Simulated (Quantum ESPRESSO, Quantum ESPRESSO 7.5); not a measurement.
## CaF2, fluorite type, strained in the (001) plane: a series in biaxial strain in the plane

Aim: how the results for CaF2, fluorite type, strained in the (001) plane change with biaxial strain in the plane.

Main program and level: Quantum ESPRESSO 7.5; plane-wave DFT, PBE, GBRV ultrasoft pseudopotentials.

## Step 1: Set-up

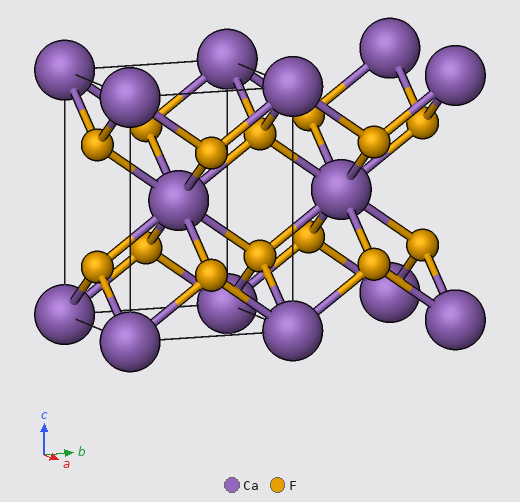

Start, viewed from the side, with the c axis up; calcium purple, fluorine orange. 1×2×1 cells are drawn. Some periodic images of atoms are drawn too.

Set-up: The cubic cell is relaxed first; each member is held at its strain in the plane while the axis along [001] relaxes. pwcond (ikind = 0) gives the complex bands along [001] at three points across. Fixed occupations.

Members -2, -1, 0, 1 and 2 took the same steps and show in the table alone.

## Step 2: Variable-cell relaxation of the reference

The bulk crystal is relaxed in cell and atoms; the members are built on its lattice constants.

Contents of ref.vc.in:

```
&control
  prefix = 'ref.vc'
  outdir = './out'
  pseudo_dir = './pseudo'
  nstep = 40
  forc_conv_thr = 0.001
  calculation = 'vc-relax'
/
&system
  ibrav = 0
  nat = 6
  ntyp = 2
  ecutwfc = 50
  ecutrho = 250
  occupations = 'fixed'
/
&electrons
  conv_thr = 1e-10
  mixing_beta = 0.6
  electron_maxstep = 120
/
&ions
/
&cell
  press_conv_thr = 0.2
/
ATOMIC_SPECIES
  Ca  40.0780  ca_pbe_v1.uspp.F.UPF
  F   18.9984  f_pbe_v1.4.uspp.F.UPF
CELL_PARAMETERS angstrom
  3.88908729652601 0.00000000000000 0.00000000000000
  0.00000000000000 3.88908729652601 0.00000000000000
  0.00000000000000 0.00000000000000 5.50000000000000
ATOMIC_POSITIONS crystal
  Ca  0.000000000000 0.000000000000 0.000000000000
  F   0.500000000000 0.000000000000 0.250000000000
  F   0.000000000000 0.500000000000 0.250000000000
  Ca  0.500000000000 0.500000000000 0.500000000000
  F   0.500000000000 0.000000000000 0.750000000000
  F   0.000000000000 0.500000000000 0.750000000000
K_POINTS automatic
  6 6 6 0 0 0
```

On the command line:

```
> OMP_NUM_THREADS=1 mpirun -n 4 pw.x -nk 4 -in ref.vc.in > ref.vc.out
```

The program printed:

```text
Program PWSCF v.7.5 starts
[citation notice left out]

     Parallel version (MPI & OpenMP), running on       4 processor cores
     Number of MPI processes:                 4
     Threads/MPI process:                     1

     MPI processes distributed on     1 nodes
[...]
Current dimensions of program PWSCF are:
     Max number of different atomic species (ntypx) = 10
     Max number of k-points (npk) =  40000
     Max angular momentum in pseudopotentials (lmaxx) =  4
     Found identity + ( -0.5000 -0.5000 -0.5000) symmetry
     This is a supercell, fractional translations are disabled
     Message from routine setup:
     using ibrav=0 with symmetry is DISCOURAGED, use correct ibrav instead

     K-points division:     npool     =       4
     Subspace diagonalization in iterative solution of the eigenvalue problem:
     a serial algorithm will be used

     G-vector sticks info
     --------------------
     sticks:   dense  smooth     PW     G-vecs:    dense   smooth      PW
     Sum        1085     861    261                37553    26867    4429

     Using Slab Decomposition

     bravais-lattice index     =            0
     lattice parameter (alat)  =       7.3493  a.u.
     unit-cell volume          =     561.3771 (a.u.)^3
     number of atoms/cell      =            6
     number of atomic types    =            2
     number of electrons       =        48.00
     number of Kohn-Sham states=           24
     kinetic-energy cutoff     =      50.0000  Ry
     charge density cutoff     =     250.0000  Ry
     scf convergence threshold =      1.0E-10
     mixing beta               =       0.6000
     number of iterations used =            8  plain     mixing
     energy convergence thresh.=      1.0E-04
     force convergence thresh. =      1.0E-03
     press convergence thresh. =      2.0E-01
     Exchange-correlation=  SLA  PW   PBX  PBC
                           (   1   4   3   4   0   0   0)
     nstep                     =           40

     celldm(1)=   7.349310  celldm(2)=   0.000000  celldm(3)=   0.000000
     celldm(4)=   0.000000  celldm(5)=   0.000000  celldm(6)=   0.000000

     crystal axes: (cart. coord. in units of alat)
               a(1) = (   1.000000   0.000000   0.000000 )
               a(2) = (   0.000000   1.000000   0.000000 )
               a(3) = (   0.000000   0.000000   1.414214 )

     reciprocal axes: (cart. coord. in units 2 pi/alat)
               b(1) = (  1.000000  0.000000  0.000000 )
               b(2) = (  0.000000  1.000000  0.000000 )
               b(3) = (  0.000000  0.000000  0.707107 )

     PseudoPot. # 1 for Ca read from file:
     ./pseudo/ca_pbe_v1.uspp.F.UPF
     Pseudo is Ultrasoft + core correction, Zval = 10.0
     Generated by new atomic code, or converted to UPF format
     Using radial grid of  845 points,  6 beta functions with:
                l(1) =   0
                l(2) =   0
                l(3) =   1
                l(4) =   1
                l(5) =   2
                l(6) =   2
     Q(r) pseudized with  8 coefficients,  rinner =    1.500   1.500   1.500
                                                       1.500   1.500

     PseudoPot. # 2 for F  read from file:
     ./pseudo/f_pbe_v1.4.uspp.F.UPF
     Pseudo is Ultrasoft, Zval =  7.0
     Generated by new atomic code, or converted to UPF format
     Using radial grid of  799 points,  4 beta functions with:
                l(1) =   0
                l(2) =   0
                l(3) =   1
                l(4) =   1
     Q(r) pseudized with  8 coefficients,  rinner =    0.950   0.950   0.950

     atomic species   valence    mass     pseudopotential
     Ca               10.00    40.07800     Ca( 1.00)
     F                 7.00    18.99840     F ( 1.00)

     16 Sym. Ops., with inversion, found

   Cartesian axes

     site n.     atom                  positions (alat units)
         1        Ca     tau(   1) = (   0.0000000   0.0000000   0.0000000  )
         2        F      tau(   2) = (   0.5000000   0.0000000   0.3535534  )
         3        F      tau(   3) = (   0.0000000   0.5000000   0.3535534  )
         4        Ca     tau(   4) = (   0.5000000   0.5000000   0.7071068  )
         5        F      tau(   5) = (   0.5000000   0.0000000   1.0606602  )
         6        F      tau(   6) = (   0.0000000   0.5000000   1.0606602  )

     number of k points=    40
                       cart. coord. in units 2pi/alat
        k(    1) = (   0.0000000   0.0000000   0.0000000), wk =   0.0092593
        k(    2) = (   0.0000000   0.0000000   0.1178511), wk =   0.0185185
        k(    3) = (   0.0000000   0.0000000   0.2357023), wk =   0.0185185
        k(    4) = (   0.0000000   0.0000000  -0.3535534), wk =   0.0092593
        k(    5) = (   0.0000000   0.1666667   0.0000000), wk =   0.0370370
        k(    6) = (   0.0000000   0.1666667   0.1178511), wk =   0.0740741
        k(    7) = (   0.0000000   0.1666667   0.2357023), wk =   0.0740741
        k(    8) = (   0.0000000   0.1666667  -0.3535534), wk =   0.0370370
        k(    9) = (   0.0000000   0.3333333   0.0000000), wk =   0.0370370
        k(   10) = (   0.0000000   0.3333333   0.1178511), wk =   0.0740741
[...]
k(   40) = (  -0.5000000  -0.5000000  -0.3535534), wk =   0.0092593

     Dense  grid:    37553 G-vectors     FFT dimensions: (  40,  40,  54)

     Smooth grid:    26867 G-vectors     FFT dimensions: (  36,  36,  48)

     Estimated max dynamical RAM per process >      73.68 MB

     Estimated total dynamical RAM >     267.21 MB

     Initial potential from superposition of free atoms

     starting charge      47.9891, renormalised to      48.0000
     Starting wfcs are   36 randomized atomic wfcs

     total cpu time spent up to now is        1.3 secs

     per-process dynamical memory:    46.6 Mb

     Self-consistent Calculation

     iteration #  1     ecut=    50.00 Ry     beta= 0.60
     Davidson diagonalization with overlap
     ethr =  1.00E-02,  avg # of iterations =  1.0

     total cpu time spent up to now is        2.3 secs

     total energy              =    -345.14357219 Ry
     estimated scf accuracy    <       0.69848689 Ry

     iteration #  2     ecut=    50.00 Ry     beta= 0.60
[...]
total energy              =    -345.35403350 Ry
     estimated scf accuracy    <       0.35421390 Ry

     iteration #  3     ecut=    50.00 Ry     beta= 0.60
[...]
total energy              =    -345.41696983 Ry
     estimated scf accuracy    <       0.00642328 Ry

[...]
Self-consistent Calculation

     iteration #  1     ecut=    50.00 Ry     beta= 0.60
     Davidson diagonalization with overlap
     ethr =  1.00E-06,  avg # of iterations =  2.0

     Threshold (ethr) on eigenvalues was too large:
     Diagonalizing with lowered threshold

     Davidson diagonalization with overlap
     ethr =  5.90E-10,  avg # of iterations =  4.9

     total cpu time spent up to now is       36.7 secs

     total energy              =    -345.41973163 Ry
     estimated scf accuracy    <       0.00000080 Ry

[...]
iteration #  6     ecut=    50.00 Ry     beta= 0.60
[...]
End of self-consistent calculation

[...]
highest occupied level (ev):     3.1316

!    total energy              =    -345.41973195 Ry
     estimated scf accuracy    <          8.2E-13 Ry

     The total energy is the sum of the following terms:
     one-electron contribution =    -139.67578768 Ry
     hartree contribution      =      94.04924715 Ry
     xc contribution           =     -61.68055109 Ry
     ewald contribution        =    -238.11264033 Ry

     convergence has been achieved in   6 iterations

     Forces acting on atoms (cartesian axes, Ry/au):

     atom    1 type  1   force =     0.00000000    0.00000000    0.00000000
     atom    2 type  2   force =     0.00000000    0.00000000   -0.00000000
     atom    3 type  2   force =     0.00000000    0.00000000   -0.00000000
     atom    4 type  1   force =     0.00000000    0.00000000    0.00000000
     atom    5 type  2   force =     0.00000000    0.00000000    0.00000000
     atom    6 type  2   force =     0.00000000    0.00000000    0.00000000

     Total force =     0.000000     Total SCF correction =     0.000000
     SCF correction compared to forces is large: reduce conv_thr to get better values

     Computing stress (Cartesian axis) and pressure

          total   stress  (Ry/bohr**3)                   (kbar)     P=        0.60
   0.00000408   0.00000000   0.00000000            0.60        0.00        0.00
   0.00000000   0.00000408   0.00000000            0.00        0.60        0.00
   0.00000000   0.00000000   0.00000407            0.00        0.00        0.60

     Energy error            =      1.2E-05 Ry
     Gradient error          =      2.7E-09 Ry/Bohr
     Cell gradient error     =      6.0E-01 kbar

     number of scf cycles    =   3
     number of bfgs steps    =   2

     enthalpy           old  =    -345.4197197351 Ry
     enthalpy           new  =    -345.4197319452 Ry

     CASE: enthalpy          _new < enthalpy          _old

     new trust radius        =       0.0012197590 bohr
     new conv_thr            =            1.0E-12 Ry

     new unit-cell volume =    564.16588 a.u.^3 (    83.60076 Ang^3 )
     density =      3.10156 g/cm^3

CELL_PARAMETERS (angstrom)
   3.895517635   0.000000000   0.000000000
   0.000000000   3.895517635   0.000000000
   0.000000000   0.000000000   5.509089953

ATOMIC_POSITIONS (crystal)
Ca               0.0000000000        0.0000000000        0.0000000000
F                0.5000000000        0.0000000000        0.2500000004
F                0.0000000000        0.5000000000        0.2500000004
Ca               0.5000000000        0.5000000000        0.5000000000
F                0.5000000000        0.0000000000        0.7499999996
F                0.0000000000        0.5000000000        0.7499999996

[...]
NEW-OLD atomic charge density approx. for the potential
     New effective cutoffs (rho, wfc):  249.15   49.83

     total cpu time spent up to now is       44.9 secs

     per-process dynamical memory:    85.3 Mb

[...]
!    total energy              =    -345.41973283 Ry
[...]
Total force =     0.000000     Total SCF correction =     0.000000
[...]
Self-consistent Calculation

     iteration #  1     ecut=    50.00 Ry     beta= 0.60
     Davidson diagonalization with overlap
     ethr =  1.00E-06,  avg # of iterations =  5.0

     total cpu time spent up to now is       58.9 secs

     total energy              =    -345.16427734 Ry
     estimated scf accuracy    <       0.67459587 Ry

[...]
iteration # 15     ecut=    50.00 Ry     beta= 0.60
[...]
End of self-consistent calculation

          k = 0.0000 0.0000 0.0000 (  3379 PWs)   bands (ev):

   -33.0475 -33.0094 -17.0590 -16.7421 -16.2950 -16.0117 -14.0727 -14.0727
   -13.9806 -13.9806 -13.9806 -13.3483   0.5098   1.0991   1.0991   1.0991
     1.5131   1.5131   2.7782   2.7782   2.8730   2.8730   2.8730   3.1244

          k = 0.0000 0.0000 0.1177 (  3379 PWs)   bands (ev):

   -33.0450 -33.0120 -17.0409 -16.7673 -16.2767 -16.0314 -14.0665 -14.0665
   -13.9868 -13.9868 -13.9356 -13.3889   0.6410   1.1179   1.1179   1.2163
     1.4729   1.4729   2.6730   2.7993   2.7993   2.8777   2.8777   2.9632

          k = 0.0000 0.0000 0.2353 (  3380 PWs)   bands (ev):

   -33.0380 -33.0190 -16.9896 -16.8326 -16.2263 -16.0847 -14.0498 -14.0498
   -14.0037 -14.0037 -13.8151 -13.5006   1.0130   1.1743   1.1743   1.3755
     1.3755   1.5467   2.1706   2.5475   2.8426   2.8426   2.8840   2.8840

          k = 0.0000 0.0000-0.3530 (  3400 PWs)   bands (ev):

   -33.0285 -33.0285 -16.9145 -16.9145 -16.1562 -16.1562 -14.0268 -14.0268
   -14.0268 -14.0268 -13.6557 -13.6557   1.2651   1.2651   1.2651   1.2651
     1.5609   1.5609   2.0264   2.0264   2.8752   2.8752   2.8752   2.8752

          k = 0.0000 0.1664 0.0000 (  3385 PWs)   bands (ev):

   -33.0426 -33.0096 -16.9782 -16.7870 -16.4199 -16.0550 -14.0643 -13.9874
   -13.9846 -13.9627 -13.9051 -13.4217   0.6310   1.1312   1.2015   1.2643
     1.4699   1.5771   2.6240   2.6545   2.7441   2.7468   2.8826   3.0841

          k = 0.0000 0.1664 0.1177 (  3370 PWs)   bands (ev):

   -33.0404 -33.0118 -16.9683 -16.8030 -16.3956 -16.0794 -14.0590 -13.9899
   -13.9899 -13.9638 -13.8670 -13.4533   0.7546   1.2153   1.2153   1.3014
     1.4504   1.5358   2.5835   2.6794   2.7469   2.7544   2.7544   2.9308

[...]
highest occupied level (ev):     3.1244

!    total energy              =    -345.41973818 Ry
     estimated scf accuracy    <          1.0E-14 Ry

     The total energy is the sum of the following terms:
     one-electron contribution =    -139.77175449 Ry
     hartree contribution      =      94.08247856 Ry
     xc contribution           =     -61.67895284 Ry
     ewald contribution        =    -238.05150940 Ry

     convergence has been achieved in  15 iterations

     Forces acting on atoms (cartesian axes, Ry/au):

     atom    1 type  1   force =     0.00000000    0.00000000    0.00000000
     atom    2 type  2   force =     0.00000000    0.00000000   -0.00000000
     atom    3 type  2   force =     0.00000000    0.00000000   -0.00000000
     atom    4 type  1   force =     0.00000000    0.00000000    0.00000000
     atom    5 type  2   force =     0.00000000    0.00000000    0.00000000
     atom    6 type  2   force =     0.00000000    0.00000000    0.00000000

     Total force =     0.000000     Total SCF correction =     0.000000
     SCF correction compared to forces is large: reduce conv_thr to get better values

     Computing stress (Cartesian axis) and pressure

          total   stress  (Ry/bohr**3)                   (kbar)     P=       -0.00
  -0.00000002   0.00000000   0.00000000           -0.00        0.00        0.00
   0.00000000  -0.00000002   0.00000000            0.00       -0.00        0.00
   0.00000000   0.00000000  -0.00000003            0.00        0.00       -0.00

[...]
=------------------------------------------------------------------------------=
   JOB DONE.
=------------------------------------------------------------------------------=
```

It took 79 s on 4 MPI ranks of Arm Neoverse V1, shared host; peak memory 0.43 GiB.

The steps of the relaxation:

```tsv
step	energy less that of the first step (eV)	largest force (eV/Å)	volume (Å³)
1	0.0000	0.0000	83.19
2	-0.0003	0.0000	83.35
3	-0.0005	0.0000	83.54
4	-0.0005	0.0000	83.60
5	-0.0006	0.0000	83.60
```

```tsv
conventional cell, symmetrised	before	after	change
a (Å)	5.500	5.509	+0.2 %
b (Å)	5.500	5.509	+0.2 %
c (Å)	5.500	5.509	+0.2 %
volume (Å³/atom)	13.86	13.93	+0.5 %
```

The relaxed structure:

```xyz
6
Lattice="3.8955 0.0000 0.0000 0.0000 3.8955 0.0000 0.0000 0.0000 5.5091" Properties=species:S:1:pos:R:3 pbc="T T T"
Ca    0.0000    0.0000    0.0000
F     1.9478    0.0000    1.3773
F     0.0000    1.9478    1.3773
Ca    1.9478    1.9478    2.7545
F     1.9478    0.0000    4.1318
F     0.0000    1.9478    4.1318
```

 The last row is no step: it is a fresh SCF in the final cell with a new plane-wave basis, -0 meV from the row before.

Read from the output:

```
free energy                    : -4699.6750 eV
valence top, on the run's zero : 3.124 eV
```

(Continued in part 2 of 5.)

[Logs are printed without paths, hosts, clocks, repeated set-up lines and the standing remarks that a program may print on its own settings, such as how far it seeks lower states.]

[Hosts, paths, dates, database ids (printed as entryN), source tags and the programs' standing remarks are cut or masked in the printed files.]

[Maps of the electrostatic potential energy from the unnamed code leave out the sawtooth potential of an applied field or a dipole correction, so their vacuum need not be flat; planar profiles and work functions include it.]
